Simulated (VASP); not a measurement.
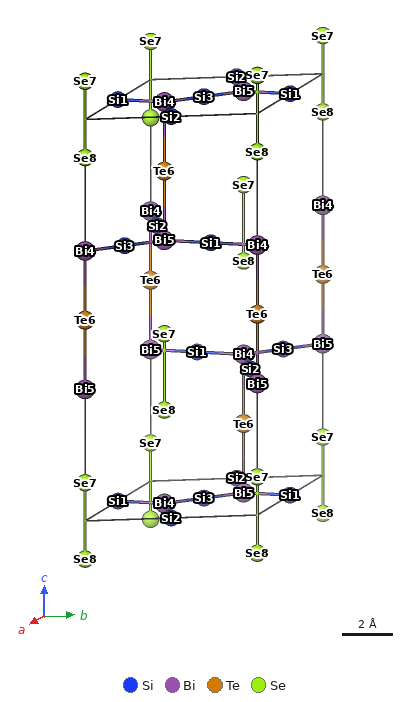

Fig. 1: The input geometry (ball-and-stick view of the cell 3 times as large as that of the calculation, set on its symmetry axes, seen slightly off an axis; atoms are numbered from 1 in the order of the input). An atom can appear more than once, as a periodic image.

Bi₂Si₃TeSe₂: geometry relaxation (part 1 of 5)

System: Bi₂Si₃TeSe₂ (R-3m, 8 atoms in the cell).
Method: Kohn-Sham DFT of a periodic cell, PBE, VASP PAW PBE potentials, recommended, no spin polarisation (VASP 6.6.1).

The structure was built on a prototype by a generator; it need not be a known phase. The run did not end well.

INCAR
```
SYSTEM = Si3Bi2TeSe2
PREC = Normal
ENCUT = 520
EDIFF = 1E-4
ISMEAR = 0
SIGMA = 0.15
LREAL = .FALSE.
LASPH = .TRUE.
NELM = 60
ALGO = Fast
ISIF = 3
LWAVE = .FALSE.
LCHARG = .FALSE.
GGA = PE
IBRION = 2
NSW = 24
EDIFFG = -0.08
```

KPOINTS
```
Automatic mesh
0
G
  3 3 3
  0 0 0
```

POSCAR
```
Si3Bi2TeSe2
1.0
    3.5102090900      2.0266201600      5.5767756200
   -3.5102090900      2.0266201600      5.5767756200
    0.0000000000     -4.0532403200      5.5767756200
Si Bi Te Se
3 2 1 2
Direct
    0.5000000000      0.5000000000      0.0000000000
    0.0000000000      0.5000000000      0.5000000000
    0.5000000000      0.0000000000      0.5000000000
    0.6723643300      0.6723643300      0.6723643300
    0.3276356700      0.3276356700      0.3276356700
    0.5000000000      0.5000000000      0.5000000000
    0.0950572800      0.0950572800      0.0950572800
    0.9049427200      0.9049427200      0.9049427200
```

Launched with:
```bash
cat potpaw_PBE.64/Si/POTCAR potpaw_PBE.64/Bi_d/POTCAR potpaw_PBE.64/Te/POTCAR potpaw_PBE.64/Se/POTCAR > POTCAR
mpirun -np 1 vasp_std > vasp.out
```

OSZICAR
```
N       E                     dE             d eps       ncg     rms          rms(c)
DAV:   1     0.553336427826E+03    0.55334E+03   -0.27195E+04   432   0.157E+03
DAV:   2     0.463359368684E+02   -0.50700E+03   -0.49938E+03   496   0.376E+02
DAV:   3    -0.379803650421E+01   -0.50134E+02   -0.48766E+02   504   0.141E+02
DAV:   4    -0.639778245417E+01   -0.25997E+01   -0.25212E+01   552   0.335E+01
DAV:   5    -0.650829103060E+01   -0.11051E+00   -0.11014E+00   600   0.595E+00    0.113E+01
RMM:   6    -0.548596225353E+01    0.10223E+01   -0.13448E+00   453   0.553E+00    0.713E+00
RMM:   7    -0.525631494221E+01    0.22965E+00   -0.60109E-01   468   0.356E+00    0.474E+00
RMM:   8    -0.505024920667E+01    0.20607E+00   -0.44973E-01   527   0.314E+00    0.144E+00
RMM:   9    -0.504702296983E+01    0.32262E-02   -0.11976E-01   632   0.190E+00    0.563E-01
RMM:  10    -0.504464111126E+01    0.23819E-02   -0.21056E-02   513   0.852E-01    0.163E-01
RMM:  11    -0.504507987697E+01   -0.43877E-03   -0.55952E-03   606   0.371E-01    0.107E-01
RMM:  12    -0.504513470574E+01   -0.54829E-04   -0.10437E-03   470   0.157E-01    0.594E-02
RMM:  13    -0.504515266153E+01   -0.17956E-04   -0.24419E-04   275   0.106E-01
   1 F= -.50451527E+01 E0= -.49857240E+01  d E =-.504515E+01
       N       E                     dE             d eps       ncg     rms          rms(c)
DAV:   1    -0.250638856954E+03   -0.24559E+03   -0.11816E+04   448   0.117E+03    0.740E+01
RMM:   2    -0.961534998493E+02    0.15449E+03   -0.84921E+02   548   0.184E+02    0.347E+01
RMM:   3    -0.305989752306E+02    0.65555E+02   -0.33904E+02   521   0.137E+02    0.203E+01
RMM:   4    -0.319386526376E+02   -0.13397E+01   -0.70782E+01   535   0.597E+01    0.172E+01
RMM:   5    -0.258266385778E+02    0.61120E+01   -0.20474E+01   486   0.241E+01    0.100E+01
RMM:   6    -0.231220248819E+02    0.27046E+01   -0.10331E+01   481   0.208E+01    0.603E+00
RMM:   7    -0.222843783878E+02    0.83765E+00   -0.32435E+00   545   0.938E+00    0.459E+00
RMM:   8    -0.215023073891E+02    0.78207E+00   -0.26594E+00   530   0.467E+00    0.112E+00
RMM:   9    -0.216006337595E+02   -0.98326E-01   -0.10750E+00   596   0.300E+00    0.625E-01
RMM:  10    -0.216304550075E+02   -0.29821E-01   -0.17200E-01   594   0.171E+00    0.394E-01
RMM:  11    -0.216485914237E+02   -0.18136E-01   -0.89400E-02   499   0.121E+00    0.298E-01
RMM:  12    -0.216462079372E+02    0.23835E-02   -0.49719E-02   558   0.747E-01    0.942E-02
RMM:  13    -0.216484835545E+02   -0.22756E-02   -0.20395E-02   679   0.350E-01    0.648E-02
RMM:  14    -0.216493990543E+02   -0.91550E-03   -0.94844E-03   479   0.197E-01    0.223E-02
RMM:  15    -0.216500158731E+02   -0.61682E-03   -0.59701E-03   415   0.115E-01    0.182E-02
RMM:  16    -0.216504058150E+02   -0.38994E-03   -0.39299E-03   369   0.783E-02    0.154E-02
RMM:  17    -0.216506617603E+02   -0.25595E-03   -0.26124E-03   355   0.585E-02    0.533E-03
RMM:  18    -0.216508583672E+02   -0.19661E-03   -0.19479E-03   312   0.465E-02    0.491E-03
RMM:  19    -0.216510147893E+02   -0.15642E-03   -0.15391E-03   283   0.397E-02    0.267E-03
RMM:  20    -0.216511263654E+02   -0.11158E-03   -0.10959E-03   244   0.353E-02    0.287E-03
RMM:  21    -0.216512068685E+02   -0.80503E-04   -0.81372E-04   209   0.343E-02
   2 F= -.21651207E+02 E0= -.21561841E+02  d E =-.166061E+02
       N       E                     dE             d eps       ncg     rms          rms(c)
DAV:   1    -0.634995349181E+02   -0.41848E+02   -0.96066E+02   512   0.193E+02    0.358E+01
RMM:   2    -0.286171382366E+02    0.34882E+02   -0.13499E+02   507   0.831E+01    0.126E+01
RMM:   3    -0.238630636169E+02    0.47541E+01   -0.24085E+01   487   0.268E+01    0.708E+00
RMM:   4    -0.224132453694E+02    0.14498E+01   -0.63218E+00   490   0.134E+01    0.374E+00
RMM:   5    -0.224095645270E+02    0.36808E-02   -0.25991E+00   588   0.859E+00    0.258E+00
RMM:   6    -0.225041381112E+02   -0.94574E-01   -0.57931E-01   597   0.441E+00    0.184E+00
RMM:   7    -0.225001448787E+02    0.39932E-02   -0.25281E-01   507   0.237E+00    0.112E+00
RMM:   8    -0.224603870126E+02    0.39758E-01   -0.83746E-02   622   0.135E+00    0.283E-01
RMM:   9    -0.224627344376E+02   -0.23474E-02   -0.25082E-02   639   0.548E-01    0.240E-01
RMM:  10    -0.224635999108E+02   -0.86547E-03   -0.72516E-03   561   0.309E-01    0.494E-02
RMM:  11    -0.224639000352E+02   -0.30012E-03   -0.35822E-03   474   0.163E-01    0.304E-02
RMM:  12    -0.224640202461E+02   -0.12021E-03   -0.13201E-03   341   0.128E-01    0.162E-02
RMM:  13    -0.224640845722E+02   -0.64326E-04   -0.68135E-04   289   0.696E-02
   3 F= -.22464085E+02 E0= -.22370461E+02  d E =-.174189E+02
       N       E                     dE             d eps       ncg     rms          rms(c)
DAV:   1    -0.272011269006E+02   -0.47371E+01   -0.13537E+02   556   0.110E+02    0.105E+01
RMM:   2    -0.257143953810E+02    0.14867E+01   -0.90814E+00   508   0.251E+01    0.101E+01
RMM:   3    -0.232162709069E+02    0.24981E+01   -0.16019E+00   471   0.816E+00    0.397E+00
RMM:   4    -0.225703379905E+02    0.64593E+00   -0.15757E+00   501   0.945E+00    0.107E+00
RMM:   5    -0.225734694792E+02   -0.31315E-02   -0.41883E-01   599   0.359E+00    0.721E-01
RMM:   6    -0.225769507708E+02   -0.34813E-02   -0.73534E-02   599   0.186E+00    0.407E-01
RMM:   7    -0.225802463499E+02   -0.32956E-02   -0.43536E-02   598   0.111E+00    0.107E-01
RMM:   8    -0.225807152549E+02   -0.46890E-03   -0.68964E-03   629   0.350E-01    0.889E-02
RMM:   9    -0.225808796529E+02   -0.16440E-03   -0.18560E-03   514   0.223E-01    0.293E-02
RMM:  10    -0.225809688291E+02   -0.89176E-04   -0.80240E-04   379   0.124E-01
   4 F= -.22580969E+02 E0= -.22490999E+02  d E =-.175358E+02
       N       E                     dE             d eps       ncg     rms          rms(c)
DAV:   1    -0.229633648138E+02   -0.38249E+00   -0.98814E+00   540   0.258E+01    0.293E+00
RMM:   2    -0.227078629164E+02    0.25550E+00   -0.75247E-01   473   0.638E+00    0.170E+00
RMM:   3    -0.226384330502E+02    0.69430E-01   -0.11539E-01   489   0.200E+00    0.101E+00
RMM:   4    -0.225961004268E+02    0.42333E-01   -0.93722E-02   503   0.204E+00    0.268E-01
RMM:   5    -0.225959011926E+02    0.19923E-03   -0.30288E-02   576   0.889E-01    0.240E-01
RMM:   6    -0.225962195499E+02   -0.31836E-03   -0.57403E-03   575   0.550E-01    0.137E-01
RMM:   7    -0.225964762518E+02   -0.25670E-03   -0.30419E-03   537   0.320E-01    0.607E-02
RMM:   8    -0.225964721865E+02    0.40652E-05   -0.60162E-04   364   0.181E-01
   5 F= -.22596472E+02 E0= -.22505256E+02  d E =-.175513E+02
       N       E                     dE             d eps       ncg     rms          rms(c)
DAV:   1    -0.253432773434E+02   -0.27468E+01   -0.10671E+02   528   0.581E+01    0.981E+00
RMM:   2    -0.239022942298E+02    0.14410E+01   -0.38956E+00   455   0.136E+01    0.344E+00
RMM:   3    -0.234848173396E+02    0.41748E+00   -0.12437E+00   485   0.712E+00    0.135E+00
RMM:   4    -0.234921856392E+02   -0.73683E-02   -0.52746E-01   555   0.393E+00    0.152E+00
RMM:   5    -0.234888386802E+02    0.33470E-02   -0.11414E-01   584   0.194E+00    0.960E-01
RMM:   6    -0.234905977265E+02   -0.17590E-02   -0.21437E-02   611   0.822E-01    0.678E-01
RMM:   7    -0.234910539276E+02   -0.45620E-03   -0.57168E-03   546   0.379E-01    0.546E-02
RMM:   8    -0.234912158730E+02   -0.16195E-03   -0.21697E-03   593   0.231E-01    0.375E-02
RMM:   9    -0.234912444784E+02   -0.28605E-04   -0.38556E-04   308   0.103E-01
   6 F= -.23491244E+02 E0= -.23407495E+02  d E =-.894772E+00
       N       E                     dE             d eps       ncg     rms          rms(c)
DAV:   1    -0.344161832571E+02   -0.10925E+02   -0.90295E+02   440   0.149E+02    0.609E+01
RMM:   2    -0.233328105190E+02    0.11083E+02   -0.66426E+01   470   0.486E+01    0.125E+01
RMM:   3    -0.216435013801E+02    0.16893E+01   -0.16612E+01   490   0.248E+01    0.121E+01
RMM:   4    -0.202221066978E+02    0.14214E+01   -0.35231E+00   532   0.118E+01    0.127E+01
RMM:   5    -0.197154828916E+02    0.50662E+00   -0.19959E+00   550   0.940E+00    0.227E+00
RMM:   6    -0.197183063842E+02   -0.28235E-02   -0.94803E-01   638   0.509E+00    0.105E+00
RMM:   7    -0.197266089584E+02   -0.83026E-02   -0.15180E-01   615   0.236E+00    0.784E-01
RMM:   8    -0.197324526482E+02   -0.58437E-02   -0.44675E-02   558   0.128E+00    0.531E-01
RMM:   9    -0.197305721588E+02    0.18805E-02   -0.17560E-02   558   0.634E-01    0.267E-01
RMM:  10    -0.197307528210E+02   -0.18066E-03   -0.53621E-03   653   0.324E-01    0.796E-02
RMM:  11    -0.197310204543E+02   -0.26763E-03   -0.24178E-03   336   0.143E-01    0.303E-02
RMM:  12    -0.197310864753E+02   -0.66021E-04   -0.61643E-04   280   0.685E-02
   7 F= -.19731086E+02 E0= -.19652473E+02  d E =0.286539E+01
       N       E                     dE             d eps       ncg     rms          rms(c)
DAV:   1    -0.379702427708E+02   -0.18239E+02   -0.12556E+03   476   0.319E+02    0.239E+01
RMM:   2    -0.278942254645E+02    0.10076E+02   -0.60558E+01   499   0.616E+01    0.137E+01
RMM:   3    -0.252305638372E+02    0.26637E+01   -0.14304E+01   460   0.285E+01    0.106E+01
RMM:   4    -0.242410343417E+02    0.98953E+00   -0.47010E+00   536   0.137E+01    0.782E+00
RMM:   5    -0.233874283264E+02    0.85361E+00   -0.20572E+00   470   0.918E+00    0.214E+00
RMM:   6    -0.234376190140E+02   -0.50191E-01   -0.81282E-01   596   0.493E+00    0.939E-01
RMM:   7    -0.234439079648E+02   -0.62890E-02   -0.11386E-01   589   0.242E+00    0.492E-01
RMM:   8    -0.234495217597E+02   -0.56138E-02   -0.50108E-02   647   0.131E+00    0.205E-01
RMM:   9    -0.234504451438E+02   -0.92338E-03   -0.85088E-03   577   0.318E-01    0.842E-02
RMM:  10    -0.234508721906E+02   -0.42705E-03   -0.29450E-03   524   0.231E-01    0.346E-02
RMM:  11    -0.234509919527E+02   -0.11976E-03   -0.12244E-03   365   0.109E-01    0.110E-02
RMM:  12    -0.234510519519E+02   -0.59999E-04   -0.51501E-04   285   0.686E-02
   8 F= -.23451052E+02 E0= -.23369409E+02  d E =-.854580E+00
       N       E                     dE             d eps       ncg     rms          rms(c)
DAV:   1    -0.278389803287E+02   -0.43880E+01   -0.23832E+02   536   0.868E+01    0.202E+01
RMM:   2    -0.245428615830E+02    0.32961E+01   -0.11203E+01   462   0.225E+01    0.568E+00
RMM:   3    -0.240053317263E+02    0.53753E+00   -0.27790E+00   482   0.100E+01    0.500E+00
RMM:   4    -0.236301922503E+02    0.37514E+00   -0.10200E+00   545   0.591E+00    0.436E+00
RMM:   5    -0.235436062890E+02    0.86586E-01   -0.32896E-01   525   0.369E+00    0.728E-01
RMM:   6    -0.235509173828E+02   -0.73111E-02   -0.19364E-01   651   0.228E+00    0.430E-01
RMM:   7    -0.235524218811E+02   -0.15045E-02   -0.25007E-02   608   0.837E-01    0.297E-01
RMM:   8    -0.235531848504E+02   -0.76297E-03   -0.59479E-03   590   0.348E-01    0.964E-02
RMM:   9    -0.235533456255E+02   -0.16078E-03   -0.18471E-03   498   0.174E-01    0.478E-02
RMM:  10    -0.235534112132E+02   -0.65588E-04   -0.58042E-04   306   0.113E-01
   9 F= -.23553411E+02 E0= -.23474521E+02  d E =-.956939E+00
       N       E                     dE             d eps       ncg     rms          rms(c)
DAV:   1    -0.248627029120E+02   -0.13094E+01   -0.78542E+01   464   0.653E+01    0.725E+00
RMM:   2    -0.240028035195E+02    0.85990E+00   -0.32911E+00   462   0.140E+01    0.298E+00
RMM:   3    -0.237592920693E+02    0.24351E+00   -0.96830E-01   461   0.732E+00    0.155E+00
RMM:   4    -0.237309921002E+02    0.28300E-01   -0.42634E-01   554   0.371E+00    0.115E+00
RMM:   5    -0.237283735920E+02    0.26185E-02   -0.90897E-02   610   0.171E+00    0.537E-01
RMM:   6    -0.237293708435E+02   -0.99725E-03   -0.21022E-02   562   0.684E-01    0.913E-02
RMM:   7    -0.237297555808E+02   -0.38474E-03   -0.49454E-03   658   0.356E-01    0.776E-02
RMM:   8    -0.237299049762E+02   -0.14940E-03   -0.12306E-03   403   0.135E-01    0.195E-02
RMM:   9    -0.237299360796E+02   -0.31103E-04   -0.36775E-04   280   0.930E-02
  10 F= -.23729936E+02 E0= -.23650403E+02  d E =-.113346E+01
       N       E                     dE             d eps       ncg     rms          rms(c)
DAV:   1    -0.239607047487E+02   -0.23080E+00   -0.13448E+01   520   0.236E+01    0.375E+00
RMM:   2    -0.237893113262E+02    0.17139E+00   -0.58349E-01   453   0.546E+00    0.129E+00
RMM:   3    -0.237475400039E+02    0.41771E-01   -0.16497E-01   487   0.275E+00    0.740E-01
RMM:   4    -0.237402350287E+02    0.73050E-02   -0.67857E-02   550   0.146E+00    0.717E-01
RMM:   5    -0.237387100168E+02    0.15250E-02   -0.17246E-02   550   0.789E-01    0.182E-01
RMM:   6    -0.237389227117E+02   -0.21269E-03   -0.58903E-03   606   0.433E-01    0.830E-02
RMM:   7    -0.237390210379E+02   -0.98326E-04   -0.11485E-03   460   0.202E-01    0.370E-02
RMM:   8    -0.237390435820E+02   -0.22544E-04   -0.22545E-04   261   0.871E-02
  11 F= -.23739044E+02 E0= -.23659643E+02  d E =-.114257E+01
       N       E                     dE             d eps       ncg     rms          rms(c)
DAV:   1    -0.239363854597E+02   -0.19736E+00   -0.63735E+01   464   0.339E+01    0.232E+00
RMM:   2    -0.240664972824E+02   -0.13011E+00   -0.15115E+00   472   0.916E+00    0.153E+00
RMM:   3    -0.240633282666E+02    0.31690E-02   -0.53069E-01   565   0.448E+00    0.832E-01
RMM:   4    -0.240493859266E+02    0.13942E-01   -0.58568E-02   534   0.189E+00    0.382E-01
RMM:   5    -0.240488030444E+02    0.58288E-03   -0.26301E-02   627   0.901E-01    0.182E-01
RMM:   6    -0.240489385757E+02   -0.13553E-03   -0.34399E-03   601   0.331E-01    0.827E-02
RMM:   7    -0.240490514667E+02   -0.11289E-03   -0.97467E-04   442   0.179E-01    0.214E-02
RMM:   8    -0.240490716067E+02   -0.20140E-04   -0.24090E-04   270   0.887E-02
  12 F= -.24049072E+02 E0= -.23966515E+02  d E =-.310028E+00
       N       E                     dE             d eps       ncg     rms          rms(c)
DAV:   1    -0.240364764325E+02    0.12575E-01   -0.24188E+01   472   0.210E+01    0.154E+00
RMM:   2    -0.241080946036E+02   -0.71618E-01   -0.74985E-01   467   0.669E+00    0.108E+00
RMM:   3    -0.241147021306E+02   -0.66075E-02   -0.32719E-01   558   0.325E+00    0.616E-01
RMM:   4    -0.241084874472E+02    0.62147E-02   -0.30491E-02   533   0.133E+00    0.300E-01
RMM:   5    -0.241083075324E+02    0.17991E-03   -0.15723E-02   599   0.681E-01    0.140E-01
RMM:   6    -0.241083692591E+02   -0.61727E-04   -0.18162E-03   555   0.263E-01    0.602E-02
RMM:   7    -0.241084334912E+02   -0.64232E-04   -0.60345E-04   327   0.145E-01
  13 F= -.24108433E+02 E0= -.24024235E+02  d E =-.369390E+00
       N       E                     dE             d eps       ncg     rms          rms(c)
DAV:   1    -0.247840898219E+02   -0.67572E+00   -0.79967E+01   632   0.477E+01    0.356E+00
RMM:   2    -0.246866289185E+02    0.97461E-01   -0.11210E+00   493   0.860E+00    0.171E+00
RMM:   3    -0.246855769286E+02    0.10520E-02   -0.35382E-01   491   0.392E+00    0.107E+00
RMM:   4    -0.246522376972E+02    0.33339E-01   -0.10351E-01   551   0.197E+00    0.454E-01
RMM:   5    -0.246517914844E+02    0.44621E-03   -0.20976E-02   612   0.787E-01    0.230E-01
RMM:   6    -0.246517892696E+02    0.22149E-05   -0.48143E-03   614   0.329E-01    0.745E-02
RMM:   7    -0.246518762821E+02   -0.87012E-04   -0.10794E-03   428   0.170E-01    0.263E-02
RMM:   8    -0.246519144543E+02   -0.38172E-04   -0.37628E-04   265   0.102E-01
  14 F= -.24651914E+02 E0= -.24566169E+02  d E =-.543481E+00
       N       E                     dE             d eps       ncg     rms          rms(c)
DAV:   1    -0.252886444046E+02   -0.63677E+00   -0.23580E+02   620   0.905E+01    0.492E+00
RMM:   2    -0.251344579583E+02    0.15419E+00   -0.39734E+00   492   0.158E+01    0.249E+00
RMM:   3    -0.251029322898E+02    0.31526E-01   -0.97894E-01   507   0.646E+00    0.131E+00
RMM:   4    -0.250459441656E+02    0.56988E-01   -0.21083E-01   531   0.315E+00    0.477E-01
RMM:   5    -0.250478894720E+02   -0.19453E-02   -0.80210E-02   621   0.168E+00    0.251E-01
RMM:   6    -0.250487090762E+02   -0.81960E-03   -0.12181E-02   648   0.652E-01    0.123E-01
```

The PBE cell relaxation behind this (8 atoms in its input) lasted 12 min of wall time on one MPI rank of Intel Xeon Platinum 8488C (Sapphire Rapids). The host was shared, so the time is rough.
